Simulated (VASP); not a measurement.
# MoS₂ and WS₂ side by side

MoS₂ and WS₂ in single layers of one structure, both computed with r²SCAN and spin–orbit coupling in VASP. They differ in one element alone, Mo and W, which stand in one column of the periodic table. Each panel has its zero at its own valence-band top.

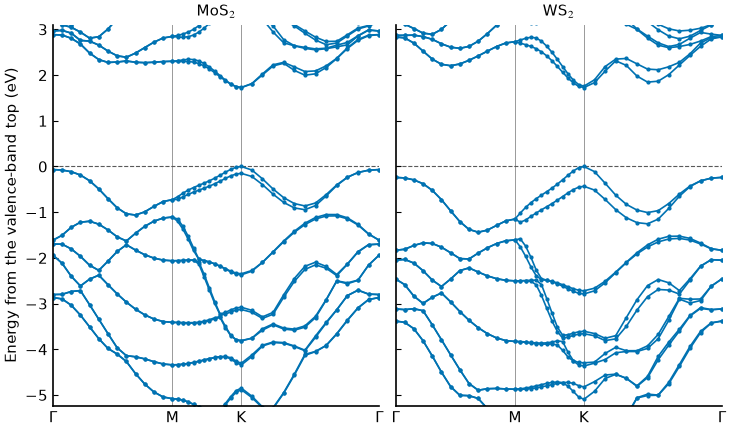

| compound | a (Å) | gap on the path (eV) | kind | valence top | conduction bottom |
| --- | --- | --- | --- | --- | --- |
| MoS₂ | 3.17 | 1.73 | direct | K | K |
| WS₂ | 3.17 | 1.73 | direct | K | K |

The gap doesn't follow the column: MoS₂ has 1.73 eV and WS₂ has 1.73 eV. Both gaps are direct on this path. Spin–orbit coupling is included.

What the underlying runs cost (VASP, SCF and bands, r2SCAN+rVV10, spin-orbit, 3 atoms, k-mesh 12×12×1, cutoff 350 eV), on shared hosts:

| formula | hardware | wall time |
| --- | --- | --- |
| MoS2 | 4 MPI ranks of AMD EPYC 7R43 (Zen 3) | 7 min |
| WS2 | 4 MPI ranks of Intel Xeon Platinum 8488C (Sapphire Rapids) | 11 min |
